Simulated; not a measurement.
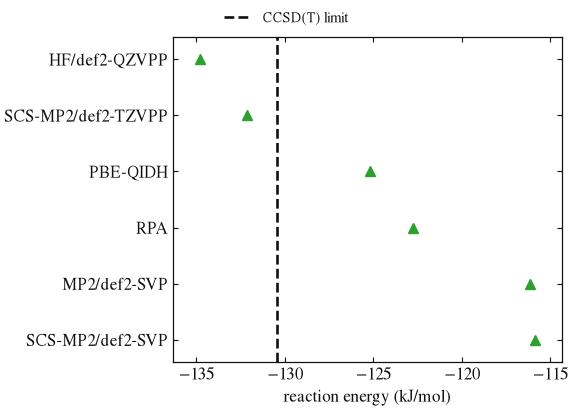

Electronic reaction energy of CH₆NPSi (C[SiH]1NP1) + C₂H₅ClO₂ (COC(O)Cl) → SiPNH₄O (O[SiH]1NP1) + C₃H₇ClO (COC(C)Cl) (SMILES in brackets) at several levels (functionals in def2-TZVPP unless a basis is named), isolated molecules at PBE0-D4 triple-zeta geometries, minima by their frequencies, no zero-point or thermal terms. The line is frozen-core CCSD(T) at the basis limit (MP2 extrapolated from triple and quadruple zeta, plus CCSD(T) less MP2 in a smaller set). PBE-QIDH and RPA hold a correlation term that converges slowly with the basis, so part of the distance to the limit is basis error. No dispersion term is added to PBE-QIDH. The distance of SCS-MP2/def2-TZVPP, MP2/def2-SVP and SCS-MP2/def2-SVP to the limit includes basis error. The limit lies 4.2 kJ/mol from CCSD(T)/def2-TZVPP, so the line itself is uncertain by a part of that.

What range do the values span, the line included?

Answer. From −134.8 kJ/mol (HF/def2-QZVPP) to −115.9 kJ/mol (SCS-MP2/def2-SVP).

What do zero-point energy and temperature add?

Answer. Zero-point change 2.5 kJ/mol; at 298.15 K and 1 bar the CCSD(T) limit plus thermal terms gives an enthalpy of reaction of −128.5 and a free energy of −126.6 kJ/mol (harmonic PBE0-D4 modes, ideal gas).

Known limits of this run: one conformer of each flexible molecule.
